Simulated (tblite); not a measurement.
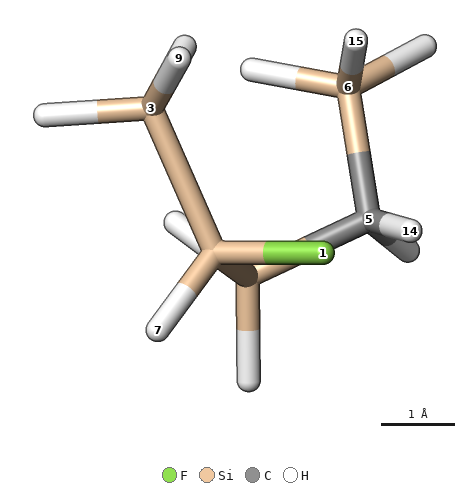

Figure 1. The starting structure (stick view, seen at a tilt; atoms are numbered from 1 in the order of the input). Bond lengths as drawn: C–H 1.10 to 1.11 Å, C–Si 1.86 to 1.88 Å, F–Si 1.70 Å, H–Si 1.44 to 1.48 Å and Si–Si 2.19 to 2.23 Å.

CH$_{11}$FSi$_{4}$: geometry relaxation (part 1 of 2)

- system: CH$_{11}$FSi$_{4}$
- method: GFN2-xTB geometry optimisation, gas phase (tblite 0.8.0)

The program's output
```
step      E/eV     max force
  0    -528.13063    2.338
  1    -528.31117    0.659
  2    -528.36214    0.492
  3    -528.39932    0.720
  4    -528.49148    0.994
  5    -528.54745    0.662
  6    -528.58358    0.503
  7    -528.61297    0.439
  8    -528.63604    0.384
  9    -528.65637    0.425
 10    -528.66958    0.275
 11    -528.67500    0.168
 12    -528.67935    0.183
 13    -528.68633    0.271
 14    -528.69655    0.370
 15    -528.70852    0.319
 16    -528.71805    0.221
 17    -528.72459    0.160
 18    -528.72960    0.233
 19    -528.73451    0.255
 20    -528.74009    0.185
 21    -528.74591    0.200
 22    -528.75238    0.212
 23    -528.75942    0.240
 24    -528.76500    0.195
 25    -528.76828    0.127
 26    -528.77072    0.121
 27    -528.77359    0.150
 28    -528.77761    0.196
 29    -528.78246    0.178
 30    -528.78667    0.142
 31    -528.78940    0.104
 32    -528.79133    0.095
 33    -528.79332    0.113
 34    -528.79524    0.102
 35    -528.79676    0.095
 36    -528.79787    0.083
 37    -528.79874    0.068
 38    -528.79957    0.094
 39    -528.80042    0.095
 40    -528.80112    0.072
 41    -528.80157    0.046
 42    -528.80191    0.046
 43    -528.80227    0.058
 44    -528.80279    0.075
 45    -528.80351    0.083
 46    -528.80433    0.074
 47    -528.80504    0.066
 48    -528.80560    0.057
 49    -528.80609    0.061
 50    -528.80656    0.051
 51    -528.80703    0.046
 52    -528.80747    0.050
 53    -528.80779    0.048
 54    -528.80800    0.049
 55    -528.80820    0.040
 56    -528.80844    0.043
 57    -528.80870    0.051
 58    -528.80889    0.033
 59    -528.80898    0.023
 60    -528.80902    0.021
 61    -528.80908    0.024
 62    -528.80920    0.039
 63    -528.80939    0.049
 64    -528.80961    0.044
 65    -528.80976    0.025
 66    -528.80985    0.018
 67    -528.80992    0.023
 68    -528.81007    0.039
 69    -528.81035    0.057
 70    -528.81078    0.066
 71    -528.81124    0.055
 72    -528.81156    0.037
 73    -528.81174    0.028
 74    -528.81192    0.035
 75    -528.81221    0.043
 76    -528.81257    0.042
 77    -528.81282    0.027
 78    -528.81293    0.019
 79    -528.81298    0.017
 80    -528.81302    0.015
 81    -528.81308    0.019
 82    -528.81317    0.016
 83    -528.81322    0.015
 84    -528.81324    0.010
```

Trajectory as extended XYZ (Å, eV, eV/Å), 29 of the 85 frames kept, from step=0 to step=84
```
17
Properties=species:S:1:pos:R:3:forces:R:3 step=0 energy=-528.13063
F    -0.9702   -1.5749    2.0104   -0.4450   0.0700  -1.2470
Si   -1.3525   -1.2592    0.3889    0.2490  -1.7650   1.5130
Si   -2.2826    0.7223    0.2771   -1.1650   1.9120   0.1170
Si    0.5920   -1.1583   -0.7044    0.6230  -0.8480  -0.6350
C     1.8119   -0.4898    0.5541    0.2220  -0.8360   0.4200
Si    1.5575    1.3480    0.6155    0.4630   1.0830   1.0010
H    -2.2035   -2.3546   -0.0558   -0.1200  -0.2570   0.2360
H    -1.2348    1.7436    0.0974   -0.3600   0.0000  -0.0510
H    -3.0274    1.0867    1.4983   -0.0390   0.0850  -0.2710
H    -3.1443    0.7905   -0.9208    0.0070   0.0870   0.2290
H     0.4382   -0.1759   -1.7811    0.0890  -0.1970  -0.3020
H     1.0044   -2.4807   -1.2125    0.1350   0.1910  -0.1510
H     2.8489   -0.7754    0.3220   -0.4180   0.0980   0.3090
H     1.5026   -0.8998    1.5397    0.6400   0.0720  -0.5460
H     0.5738    1.6834    1.6700    0.2070  -0.0510  -0.1520
H     2.8351    1.9861    0.9908   -0.1660   0.0120  -0.1490
H     1.0437    1.8199   -0.6498    0.0790   0.3430  -0.3200
17
Properties=species:S:1:pos:R:3:forces:R:3 step=3 energy=-528.39932
F    -0.9902   -1.5815    1.9734   -0.0760  -0.2650   0.3590
Si   -1.3519   -1.2997    0.4284   -0.2400   0.3030  -0.6070
Si   -2.3190    0.7732    0.2817    0.0280  -0.2430   0.0530
Si    0.6096   -1.1920   -0.7251   -0.1330  -0.0690   0.0550
C     1.8122   -0.5012    0.5580   -0.0660   0.2280  -0.1300
Si    1.5753    1.3804    0.6480    0.0280  -0.0700  -0.1210
H    -2.2152   -2.3771   -0.0395   -0.1160  -0.2420   0.2630
H    -1.2538    1.7514    0.0934   -0.1790   0.1990  -0.0510
H    -3.0408    1.0995    1.4947   -0.2980   0.2520   0.1140
H    -3.1516    0.7988   -0.9132   -0.2170   0.1370  -0.0150
H     0.4453   -0.1930   -1.7974    0.1120  -0.2980  -0.1380
H     1.0205   -2.4844   -1.2302    0.3050  -0.2560  -0.3110
H     2.8393   -0.7735    0.3392    0.0750   0.0230   0.1000
H     1.5370   -0.9067    1.5272    0.2620  -0.1670   0.0700
H     0.5807    1.6839    1.6694   -0.0120   0.0700   0.1450
H     2.8401    1.9958    0.9866    0.2750   0.2360   0.0320
H     1.0556    1.8381   -0.6552    0.2520   0.1630   0.1830
17
Properties=species:S:1:pos:R:3:forces:R:3 step=6 energy=-528.58358
F    -1.0429   -1.6394    1.9602   -0.1100  -0.0400  -0.1340
Si   -1.3943   -1.3097    0.3962   -0.0870   0.0970  -0.1800
Si   -2.3717    0.8038    0.3007    0.1050  -0.3770   0.0430
Si    0.6181   -1.2605   -0.7456    0.0100   0.0910   0.2190
C     1.8041   -0.4830    0.5449    0.1710  -0.1660   0.0940
Si    1.6120    1.4149    0.6782    0.0270  -0.2710  -0.1350
H    -2.2556   -2.4572    0.0386    0.0620   0.1440   0.1790
H    -1.3210    1.8021    0.0782   -0.1560   0.0540   0.0350
H    -3.1189    1.1687    1.5067   -0.0880   0.0930  -0.1130
H    -3.2070    0.8395   -0.9019   -0.1670   0.0770   0.0800
H     0.4789   -0.2811   -1.8498    0.0840  -0.2570   0.0050
H     1.1041   -2.5319   -1.3146    0.0880   0.1400   0.0490
H     2.8409   -0.7618    0.3753    0.1720   0.1790  -0.4370
H     1.6333   -0.9452    1.5190   -0.3440   0.1040   0.0520
H     0.5933    1.6988    1.6953    0.1400   0.0640   0.0340
H     2.8956    2.0543    0.9857   -0.0580  -0.0080   0.0450
H     1.1240    1.8999   -0.6277    0.1520   0.0760   0.1620
17
Properties=species:S:1:pos:R:3:forces:R:3 step=9 energy=-528.65637
F    -1.0765   -1.6637    1.9357   -0.0620   0.0740  -0.2020
Si   -1.4150   -1.3060    0.3657    0.1980  -0.2010   0.2330
Si   -2.3838    0.7778    0.3104   -0.2400   0.3400  -0.0880
Si    0.6248   -1.2759   -0.7271    0.1270  -0.0830  -0.0610
C     1.8224   -0.4962    0.5484    0.0360  -0.0370  -0.0460
Si    1.6303    1.3957    0.6788    0.0720   0.1010   0.2030
H    -2.2642   -2.4678    0.0880   -0.0780   0.0200  -0.0400
H    -1.3682    1.8234    0.0788   -0.1400  -0.1160   0.0680
H    -3.1563    1.2032    1.4927    0.0380  -0.0680  -0.1710
H    -3.2476    0.8628   -0.8831   -0.0450  -0.0250   0.1760
H     0.5023   -0.3462   -1.8681    0.0410  -0.0760  -0.0160
H     1.1444   -2.5276   -1.3340   -0.0100   0.1760   0.2130
H     2.8629   -0.7360    0.3314   -0.0210  -0.0060  -0.1410
H     1.6252   -0.9461    1.5239    0.0000   0.0420  -0.0250
H     0.6198    1.7112    1.7068    0.1950  -0.0330  -0.0700
H     2.9051    2.0706    0.9917   -0.1330  -0.1540   0.0380
H     1.1675    1.9328   -0.6005    0.0220   0.0460  -0.0720
17
Properties=species:S:1:pos:R:3:forces:R:3 step=12 energy=-528.67935
F    -1.0913   -1.6681    1.9218    0.0420   0.0240   0.1420
Si   -1.4101   -1.3127    0.3628   -0.0430   0.0700  -0.0720
Si   -2.4036    0.7866    0.3066    0.0130  -0.1090  -0.0240
Si    0.6344   -1.2837   -0.7234   -0.0300   0.0840   0.0130
C     1.8306   -0.4992    0.5448   -0.0170   0.0880  -0.0460
Si    1.6409    1.3943    0.6875   -0.0140  -0.0030  -0.1050
H    -2.2752   -2.4699    0.1012   -0.0420   0.0500  -0.0860
H    -1.3953    1.8243    0.0847    0.0220   0.0330   0.0200
H    -3.1705    1.2109    1.4766   -0.0750  -0.0260   0.0360
H    -3.2719    0.8694   -0.8650   -0.1750  -0.0170  -0.0490
H     0.5148   -0.3764   -1.8772    0.0190   0.0100  -0.0490
H     1.1617   -2.5165   -1.3224    0.0760  -0.0840   0.1300
H     2.8685   -0.7287    0.3045   -0.0390  -0.0520  -0.0160
H     1.6264   -0.9436    1.5221    0.1270   0.0070  -0.0600
H     0.6441    1.7134    1.7091    0.0190  -0.0070   0.0760
H     2.9026    2.0642    0.9998    0.0930  -0.0610   0.0930
H     1.1869    1.9477   -0.5939    0.0240  -0.0080  -0.0020
17
Properties=species:S:1:pos:R:3:forces:R:3 step=15 energy=-528.70852
F    -1.1037   -1.6635    1.9291    0.0040   0.0630  -0.1000
Si   -1.4083   -1.3140    0.3568   -0.2500   0.1040   0.0340
Si   -2.4435    0.7895    0.2906    0.0840  -0.3020   0.0610
Si    0.6442   -1.2802   -0.7227   -0.1710   0.0020   0.0360
C     1.8383   -0.4804    0.5241    0.0650  -0.0820  -0.0130
Si    1.6576    1.4037    0.6843    0.0480  -0.0230   0.0050
H    -2.3073   -2.4605    0.0922    0.1310   0.1790  -0.0370
H    -1.4338    1.8306    0.1003    0.0290   0.0570  -0.0570
H    -3.2120    1.2109    1.4588   -0.0750  -0.0390   0.1020
H    -3.3580    0.8723   -0.8461   -0.0720  -0.0150  -0.0840
H     0.5392   -0.4176   -1.9080   -0.0120   0.0540  -0.0650
H     1.2091   -2.5211   -1.2603    0.0520  -0.1510   0.0750
H     2.8624   -0.7346    0.2618    0.1050   0.0690  -0.0780
H     1.6728   -0.9377    1.4993   -0.0070   0.0120   0.0560
H     0.6905    1.7125    1.7315   -0.1020   0.0140   0.0690
H     2.9238    2.0320    1.0395    0.1860   0.0190   0.0510
H     1.2217    1.9701   -0.5915   -0.0170   0.0370  -0.0530
17
Properties=species:S:1:pos:R:3:forces:R:3 step=18 energy=-528.72960
F    -1.1101   -1.6496    1.9241   -0.0180   0.0480  -0.0840
Si   -1.4250   -1.3016    0.3558    0.0350   0.0820  -0.0090
Si   -2.4674    0.7692    0.2832   -0.1340   0.1880   0.0310
Si    0.6349   -1.2769   -0.7193   -0.0090  -0.0880  -0.0330
C     1.8512   -0.4764    0.5081   -0.0020  -0.0200  -0.0150
Si    1.6745    1.4078    0.6836    0.0710   0.0320   0.0930
H    -2.3169   -2.4328    0.0765    0.0100  -0.0140  -0.0490
H    -1.4606    1.8330    0.1063   -0.1090  -0.1040  -0.0670
H    -3.2439    1.2000    1.4527    0.0110  -0.0960   0.0270
H    -3.4212    0.8693   -0.8368    0.1270  -0.0500   0.0500
H     0.5541   -0.4398   -1.9323   -0.0270  -0.0230   0.0330
H     1.2416   -2.5337   -1.1986   -0.0850  -0.0230   0.0730
H     2.8694   -0.7308    0.2181    0.0440   0.0770  -0.0210
H     1.7005   -0.9297    1.4886    0.0340  -0.0090   0.0070
H     0.7153    1.7119    1.7507   -0.0380  -0.0120  -0.0700
H     2.9539    2.0052    1.0732    0.0650   0.0020  -0.0270
H     1.2430    1.9870   -0.5943    0.0230   0.0110   0.0620
17
Properties=species:S:1:pos:R:3:forces:R:3 step=21 energy=-528.74591
F    -1.1176   -1.6322    1.9072   -0.0020   0.0170   0.0810
Si   -1.4396   -1.2761    0.3495    0.0880  -0.0050  -0.1510
Si   -2.5022    0.7764    0.2870   -0.0070   0.0090   0.0330
Si    0.6243   -1.2884   -0.7207    0.1550   0.0980   0.0790
C     1.8604   -0.4763    0.4947    0.0000   0.1020   0.0130
Si    1.6994    1.4144    0.6974   -0.0030  -0.0740  -0.0520
H    -2.3180   -2.4140    0.0576   -0.0170  -0.0300  -0.0470
H    -1.4954    1.8227    0.0950   -0.0060   0.0640  -0.0570
H    -3.2693    1.1774    1.4619   -0.0670  -0.0160   0.1370
H    -3.4451    0.8591   -0.8285   -0.0200  -0.0200  -0.0830
H     0.5589   -0.4591   -1.9447   -0.0160  -0.0920   0.0750
H     1.2500   -2.5545   -1.1473   -0.1270  -0.0220   0.0200
H     2.8820   -0.7130    0.1874   -0.0910   0.0270   0.0080
H     1.7291   -0.9276    1.4821    0.0520  -0.0210  -0.1000
H     0.7208    1.7102    1.7532    0.0290  -0.0050  -0.0850
H     2.9923    1.9910    1.0913   -0.0450  -0.0170  -0.0360
H     1.2628    2.0018   -0.5834    0.0780  -0.0150   0.1660
17
Properties=species:S:1:pos:R:3:forces:R:3 step=24 energy=-528.76500
F    -1.1371   -1.6048    1.8877   -0.0250   0.0370  -0.0410
Si   -1.4469   -1.2461    0.3206   -0.0190  -0.0930   0.0520
Si   -2.5648    0.7863    0.2945    0.0740  -0.1800   0.0180
Si    0.6366   -1.2929   -0.7087    0.0000   0.0450   0.0730
C     1.8789   -0.4597    0.4733    0.0630  -0.0030   0.0230
Si    1.7410    1.4160    0.7138   -0.0190   0.0250   0.0230
H    -2.3293   -2.3900    0.0270    0.0680   0.0470  -0.0400
H    -1.5603    1.8240    0.0745    0.0100   0.1720  -0.0140
H    -3.3277    1.1466    1.4881   -0.0150   0.0080   0.0610
H    -3.5065    0.8449   -0.8218   -0.0630   0.0060  -0.0760
H     0.5724   -0.5179   -1.9608    0.0170  -0.0400  -0.0060
H     1.2554   -2.5853   -1.0589   -0.1280  -0.0250  -0.0200
H     2.8885   -0.6828    0.1292    0.0330  -0.0220  -0.0150
H     1.7870   -0.9275    1.4540    0.0320  -0.0580   0.0040
H     0.7483    1.7080    1.7496   -0.0140   0.0110   0.0190
H     3.0423    1.9614    1.1206   -0.0430   0.0000  -0.0130
H     1.3154    2.0318   -0.5432    0.0300   0.0710  -0.0480
17
Properties=species:S:1:pos:R:3:forces:R:3 step=27 energy=-528.77359
F    -1.1467   -1.5892    1.8784   -0.0100  -0.0150   0.0710
Si   -1.4479   -1.2420    0.3120    0.0330   0.0330   0.0190
Si   -2.5808    0.7760    0.2989   -0.0190   0.1230  -0.0590
Si    0.6415   -1.2890   -0.6952   -0.0340  -0.0270  -0.0230
C     1.8937   -0.4542    0.4693    0.0270  -0.0340   0.0130
Si    1.7533    1.4185    0.7214   -0.0380   0.0320  -0.0220
H    -2.3247   -2.3776    0.0074    0.0000  -0.0630  -0.0540
H    -1.5881    1.8415    0.0641   -0.1390  -0.0140   0.0480
H    -3.3479    1.1321    1.5049    0.0920  -0.0400  -0.1120
H    -3.5300    0.8381   -0.8261    0.0500  -0.0130   0.0920
H     0.5782   -0.5451   -1.9643    0.0260  -0.0110  -0.0140
H     1.2341   -2.5998   -1.0274   -0.1090  -0.0040  -0.0080
H     2.8964   -0.6726    0.1055    0.0650  -0.0250  -0.0010
H     1.8123   -0.9352    1.4442    0.0620  -0.0310   0.0310
H     0.7543    1.7084    1.7486   -0.0310   0.0100   0.0530
H     3.0561    1.9512    1.1287    0.0040   0.0270   0.0220
H     1.3393    2.0511   -0.5309    0.0210   0.0530  -0.0580
17
Properties=species:S:1:pos:R:3:forces:R:3 step=30 energy=-528.78667
F    -1.1652   -1.5661    1.8772   -0.0250  -0.0610   0.0900
Si   -1.4475   -1.2320    0.3066   -0.0520   0.1320  -0.0130
Si   -2.6063    0.7743    0.2947    0.0040   0.0750  -0.0370
Si    0.6436   -1.2861   -0.6765    0.0510  -0.0040  -0.0440
C     1.9244   -0.4514    0.4646   -0.0250  -0.0110  -0.0420
Si    1.7654    1.4295    0.7300    0.0180  -0.0970  -0.0660
H    -2.3137   -2.3678   -0.0370    0.0240  -0.0370   0.0070
H    -1.6582    1.8758    0.0570   -0.0730  -0.0180   0.0470
H    -3.3632    1.1014    1.5128    0.0610  -0.0270  -0.0880
H    -3.5631    0.8249   -0.8195    0.0020  -0.0190   0.0510
H     0.5937   -0.5908   -1.9741    0.0290   0.0160   0.0200
H     1.1744   -2.6275   -0.9791   -0.0340  -0.0290  -0.0030
H     2.9209   -0.6630    0.0696   -0.0460   0.0340   0.0360
H     1.8704   -0.9550    1.4335    0.0600   0.0850  -0.0320
H     0.7576    1.7108    1.7584    0.0340  -0.0160  -0.0390
H     3.0774    1.9402    1.1467   -0.0480   0.0330   0.0350
H     1.3826    2.0946   -0.5253    0.0210  -0.0560   0.0760
17
Properties=species:S:1:pos:R:3:forces:R:3 step=33 energy=-528.79332
F    -1.1854   -1.5574    1.8773   -0.0520  -0.0170  -0.0620
Si   -1.4550   -1.2105    0.3006    0.0200  -0.0390   0.0580
Si   -2.6340    0.7794    0.2879    0.0180  -0.0570  -0.0100
Si    0.6497   -1.2886   -0.6696   -0.0650  -0.0360   0.0030
C     1.9419   -0.4487    0.4509   -0.0120  -0.0070  -0.0340
Si    1.7844    1.4259    0.7326    0.0300  -0.0050   0.0340
H    -2.3093   -2.3593   -0.0596    0.0780   0.0590   0.0390
H    -1.7168    1.8953    0.0579    0.0480   0.1020   0.0020
H    -3.3810    1.0807    1.5082   -0.0240   0.0090   0.0510
H    -3.6039    0.8156   -0.8066   -0.0600  -0.0150  -0.0530
H     0.6122   -0.6281   -1.9847    0.0330   0.0320   0.0140
H     1.1515   -2.6489   -0.9343   -0.0160  -0.0210  -0.0090
H     2.9313   -0.6485    0.0372    0.0090   0.0130  -0.0090
H     1.9188   -0.9531    1.4191    0.0170   0.0480  -0.0020
H     0.7759    1.7095    1.7607    0.0240  -0.0380  -0.0530
H     3.0925    1.9303    1.1703   -0.0390   0.0200   0.0290
H     1.4202    2.1185   -0.5084   -0.0090  -0.0490   0.0020
17
Properties=species:S:1:pos:R:3:forces:R:3 step=36 energy=-528.79787
F    -1.2054   -1.5544    1.8755   -0.0280  -0.0200   0.0230
Si   -1.4558   -1.1969    0.3025    0.0590  -0.0060  -0.0200
Si   -2.6475    0.7798    0.2809   -0.0270   0.0780   0.0000
Si    0.6466   -1.2933   -0.6638    0.0080  -0.0180   0.0170
C     1.9529   -0.4489    0.4381    0.0170  -0.0030   0.0050
Si    1.7988    1.4205    0.7354   -0.0010   0.0350  -0.0030
H    -2.2921   -2.3474   -0.0736    0.0080  -0.0030   0.0170
H    -1.7525    1.9223    0.0592   -0.0030   0.0060  -0.0030
H    -3.3898    1.0642    1.5110   -0.0130   0.0020   0.0190
H    -3.6329    0.8047   -0.8050    0.0000  -0.0140  -0.0090
H     0.6285   -0.6461   -1.9862    0.0180   0.0200   0.0170
H     1.1224   -2.6677   -0.9072    0.0000  -0.0020  -0.0120
H     2.9400   -0.6372    0.0161    0.0190  -0.0220  -0.0640
H     1.9544   -0.9455    1.4095   -0.0230  -0.0140   0.0140
H     0.7871    1.7027    1.7540   -0.0450  -0.0350   0.0150
H     3.0953    1.9290    1.1898    0.0340   0.0220   0.0440
H     1.4432    2.1262   -0.4966   -0.0220  -0.0250  -0.0630
17
Properties=species:S:1:pos:R:3:forces:R:3 step=39 energy=-528.80042
F    -1.2139   -1.5610    1.8810   -0.0110  -0.0010   0.0180
Si   -1.4477   -1.1949    0.3072   -0.0540   0.0690   0.0060
Si   -2.6439    0.7887    0.2781    0.0030  -0.0180   0.0230
Si    0.6453   -1.2966   -0.6623    0.0840   0.0430   0.0080
C     1.9550   -0.4513    0.4369    0.0380   0.0250   0.0170
Si    1.7977    1.4216    0.7335   -0.0020  -0.0120  -0.0210
H    -2.2793   -2.3465   -0.0713   -0.0160  -0.0120   0.0010
H    -1.7513    1.9343    0.0612   -0.0170  -0.0050  -0.0110
H    -3.3839    1.0624    1.5137   -0.0090   0.0070  -0.0130
H    -3.6299    0.7994   -0.8097    0.0220   0.0030   0.0190
H     0.6339   -0.6354   -1.9785    0.0060   0.0010   0.0170
H     1.1079   -2.6720   -0.9157    0.0220  -0.0150  -0.0130
H     2.9426   -0.6407    0.0123   -0.0280  -0.0150  -0.0240
H     1.9547   -0.9429    1.4119    0.0000  -0.0170  -0.0200
H     0.7781    1.6932    1.7498   -0.0200  -0.0280  -0.0090
H     3.0906    1.9383    1.1979   -0.0160   0.0020   0.0140
H     1.4372    2.1154   -0.5066    0.0000  -0.0270  -0.0140
17
Properties=species:S:1:pos:R:3:forces:R:3 step=42 energy=-528.80191
F    -1.2247   -1.5624    1.8827   -0.0050   0.0250  -0.0150
Si   -1.4482   -1.1852    0.3079    0.0020  -0.0200   0.0140
Si   -2.6498    0.7930    0.2788    0.0070  -0.0200   0.0160
Si    0.6530   -1.2959   -0.6581   -0.0360  -0.0020   0.0090
C     1.9636   -0.4492    0.4350    0.0010  -0.0030  -0.0040
Si    1.8021    1.4217    0.7326   -0.0050   0.0010   0.0090
H    -2.2747   -2.3434   -0.0717   -0.0010   0.0280  -0.0050
H    -1.7635    1.9431    0.0602   -0.0170  -0.0040  -0.0090
H    -3.3897    1.0600    1.5149   -0.0170   0.0160   0.0000
H    -3.6365    0.7957   -0.8077    0.0160   0.0070   0.0130
H     0.6418   -0.6384   -1.9753    0.0070   0.0050   0.0010
H     1.1037   -2.6780   -0.9112    0.0190   0.0310   0.0020
H     2.9441   -0.6409   -0.0024    0.0180  -0.0070   0.0150
H     1.9632   -0.9433    1.4081    0.0420  -0.0170  -0.0090
H     0.7758    1.6837    1.7466   -0.0080  -0.0240  -0.0270
H     3.0908    1.9406    1.2094   -0.0330   0.0000  -0.0040
H     1.4418    2.1109   -0.5103    0.0080  -0.0180  -0.0040
```

Time and hardware: the GFN2-xTB geometry optimisation behind this (17 atoms in its input) needed 1.3 s of wall time on one thread of Arm Neoverse N1, with a peak memory of 0.18 GiB. The host was shared with other jobs, which can slow a run.
